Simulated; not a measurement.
# Ta2NF2 monolayer: phonons and vibrational spectra, part 2 of 2

The cell of Ta2NF2 monolayer is at rest. What are its phonons? After the zone centre comes a 6×6×1 q mesh on a 12×12×1 k mesh.

DFT PBE, scalar-relativistic, plane waves, PAW.

So far. Step 2 (Linear response at the zone centre): Before it was imposed, the acoustic sum rule was missed by 2.5e-5 eV/Å². Small misses are needed for a sound result but don't prove that mesh and cutoff are converged. The lowest optical mode is real, 108 cm⁻¹.

### 3. Phonons on a q mesh (continued)

Interpolated from a 6×6×1 q mesh. Phonon branches along the path, in cm⁻¹:

```csv
point,branch 1,branch 2,branch 3,branch 4,branch 12,branch 13,branch 14,branch 15
Γ,0,0,0,108,361,426,609,609
M,-124,-34,100,124,319,402,585,602
K,-103,-82,-82,141,310,394,604,604
Γ,0,0,0,108,361,426,609,609
```

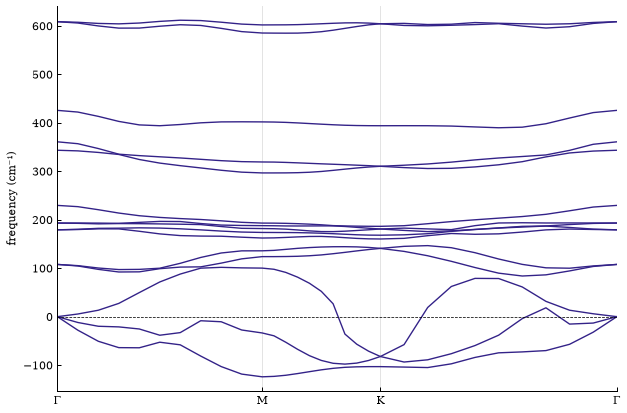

Phonon branches along the path.

The phonon density of states has structure finer than the step of the table below, so its rows give means over 50 cm⁻¹, whole bins alone (the curve runs from -125 to 615 cm⁻¹). Peaks (cm⁻¹: height): -65.0: 0.0285, 95.0: 0.0490, 185.0: 0.164, 315.0: 0.0569, 395.0: 0.0752, 605.0: 0.124.

Tetrahedra on a 24×24×1 mesh, mean over bins of 10 cm-1. Interpolated from a 6×6×1 q mesh. Phonon density of states against wavenumber; means over each step:

```csv
wavenumber (cm⁻¹),phonon density of states (1/cm⁻¹/cell)
-100,0.0174
-50,0.0185
0,0.00750
50,0.00718
100,0.0340
150,0.0406
200,0.0742
250,3.9e-4
300,0.0287
350,0.0113
400,0.0199
450,1.4e-4
500,0
```

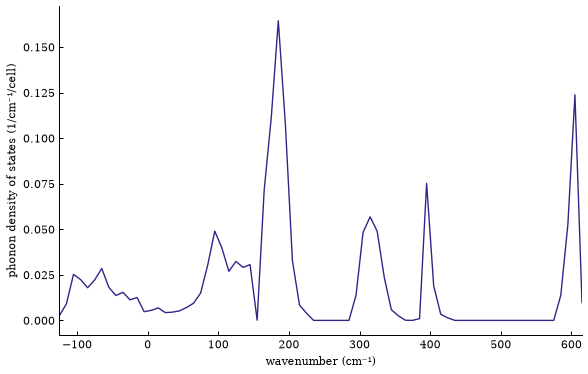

Phonon density of states, plotted against wavenumber.

The partial phonon density of states has structure finer than the step of the table below, so its rows give means over 50 cm⁻¹, whole bins alone (the curve runs from -132 to 640 cm⁻¹). Peaks (cm⁻¹: height): F 183.4: 0.116, 319.5: 0.0489; N 397.2: 0.0451, 601.3: 0.0912; Ta -69.3: 0.023, 100.8: 0.0398, 188.2: 0.0359, 319.5: 0.00689, 397.2: 0.0072, 606.2: 0.00479.

Phonopy on the run's constants, 19x19x1 mesh, Gaussian sigma 5.5 cm-1. Interpolated from a 6×6×1 q mesh. The partial phonon density of states by wavenumber; means over each step; values in 1/cm⁻¹/cell:

```csv
wavenumber (cm⁻¹),F,N,Ta
-100,0.00157,0.00268,0.0132
-50,0.00163,0.00150,0.0156
0,7.5e-4,3.8e-4,0.00600
50,8.8e-4,2.3e-4,0.00618
100,0.00485,2.6e-4,0.0289
150,0.0222,9.8e-5,0.0191
200,0.0517,1.7e-4,0.0213
250,8.6e-5,9.1e-7,4.0e-4
300,0.0248,2.5e-4,0.00324
350,0.0100,1.7e-4,0.00147
400,0.00133,0.0161,0.00240
450,1.7e-5,1.4e-4,1.2e-6
500,0,0,0
550,0,9.0e-5,3.4e-6
600,1.0e-4,0.0378,0.00195
```

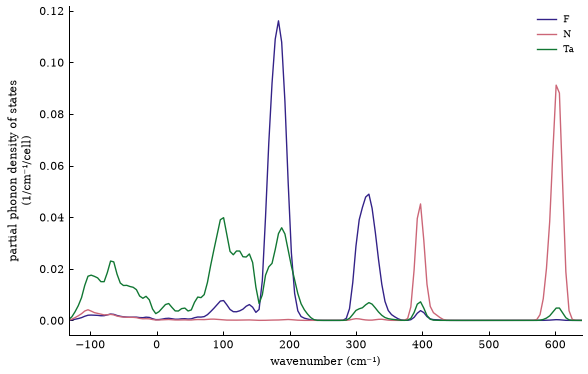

Partial phonon density of states against wavenumber.

Symmetry leaves 7 wavevectors to solve. The lowest mode among them, the acoustic zeros apart, lies at q = (0, -0.5, 0) and is imaginary, 124.1i cm⁻¹, so the energy falls along it.

### 4. Isotope substitution

An isotope changes the mass and not the force constants, so no new electronic calculation is needed; the shifts show which modes move this element.

The same force constants with the mass of N changed from 14.007 to 15.000 u (phonopy, no LO-TO term). Both lists are sorted by frequency; levels can cross, so a row need not hold one and the same mode. Modes under 3 cm⁻¹ are left out. Isotope shifts, by row, the first 40 of 57 rows:

```csv
q,rank,natural mass (cm⁻¹),changed mass (cm⁻¹)
0 0 0,4,107.8,107.8
0 0 0,5,107.8,107.8
0 0 0,6,179.2,179.2
0 0 0,7,179.2,179.2
0 0 0,8,193.2,193.2
0 0 0,9,193.2,193.2
0 0 0,10,229.6,229.6
0 0 0,11,343.4,342.2
0 0 0,12,360.8,360.8
0 0 0,13,425.7,413.3
0 0 0,14,608.7,588.9
0 0 0,15,608.7,588.9
0 0.1667 0,1,-65.41,-65.31
0 0.1667 0,2,-21.55,-21.5
0 0.1667 0,3,34.29,34.26
0 0.1667 0,4,91.6,91.55
0 0.1667 0,5,96.97,96.97
0 0.1667 0,6,179.7,179.7
0 0.1667 0,7,183,183
0 0.1667 0,8,192.3,192.3
0 0.1667 0,9,192.8,192.8
0 0.1667 0,10,211.7,211.7
0 0.1667 0,11,330.9,330.9
0 0.1667 0,12,334.2,333.8
0 0.1667 0,13,400,388
0 0.1667 0,14,594.9,575.8
0 0.1667 0,15,604.5,585.1
0 0.3333 0,1,-73.44,-72.99
0 0.3333 0,2,-17.09,-17.06
0 0.3333 0,3,96.33,96.31
0 0.3333 0,4,102.9,102.9
0 0.3333 0,5,118.3,118.3
0 0.3333 0,6,166.4,166.4
0 0.3333 0,7,179.9,179.9
0 0.3333 0,8,190.3,190.3
0 0.3333 0,9,193.9,193.9
0 0.3333 0,10,201.2,201.1
0 0.3333 0,11,308.5,308.3
0 0.3333 0,12,325.7,325.7
0 0.3333 0,13,398.9,388.1
```

A mode of this element alone would shift by -3.37 %. The highest zone-centre frequency without the field goes from 608.7 to 588.9 cm⁻¹ (-3.2 %). The product of the frequency ratios over all optical modes at Γ is 0.906; the product rule, (m/m′)^(3k/2) (M′/M)^(3/2) with k = 1 such atoms and M the mass of the cell, gives 0.906.

### 5. Summary of results

```json
{"space group (within 0.01 Å)": "P-3m1", "area per atom": "1.89 Å²", "electronic character": "no gap on this mesh", "highest optical mode at the zone centre (no LO-TO term)": "609 cm⁻¹", "lowest optical zone-centre mode": "108 cm⁻¹", "lowest mode on the q mesh (acoustic modes at Γ apart)": "-124 cm⁻¹", "highest frequency on the path or at a solved wavevector": "612 cm⁻¹", "imaginary modes on the 6×6×1 q mesh": "yes"}
```

**Reading.** Modes are clearly imaginary (beyond 10i cm⁻¹) at 6 of the 7 irreducible wavevectors, most at q = (0, -0.5, 0) (124.1i cm⁻¹), so this structure is not a minimum of the energy. The optical modes at Γ span 108 to 609 cm⁻¹. The highest mode in this list at Γ, 608.7 cm⁻¹, is mostly motion of N (96 % of the kinetic energy). With no gap, or one that is small against the smearing, the frequencies hang on the k mesh and the smearing, most of all near Kohn anomalies. The phonon runs are without spin polarisation, although the cell has an odd electron count. In a sheet or slab the interpolated bending branch near Γ is rough, since the rotational sum rule isn't imposed. Spin-orbit coupling is left out, which can matter for the heavy elements here. A phonon run warned that its eigensolver left some bands unconverged in a pass. The starting cell was built on a prototype and not taken from a measurement. These are harmonic frequencies at zero temperature: anharmonic shifts, linewidths and thermal expansion are left out.

Measured cost: 15 min on 8 threads of Arm Neoverse V2, shared host (DFPT phonons, PBE, Ta2NF2, 5 atoms, k-mesh 12×12×1, cutoff 420 eV, q-mesh 6×6×1).

[Logs are printed without paths, hosts, clocks, repeated set-up lines and the standing remarks that a program may print on its own settings, such as how far it seeks lower states.]

[Hosts, paths, dates, database ids (printed as entryN), source tags and the programs' standing remarks are cut or masked in the printed files.]
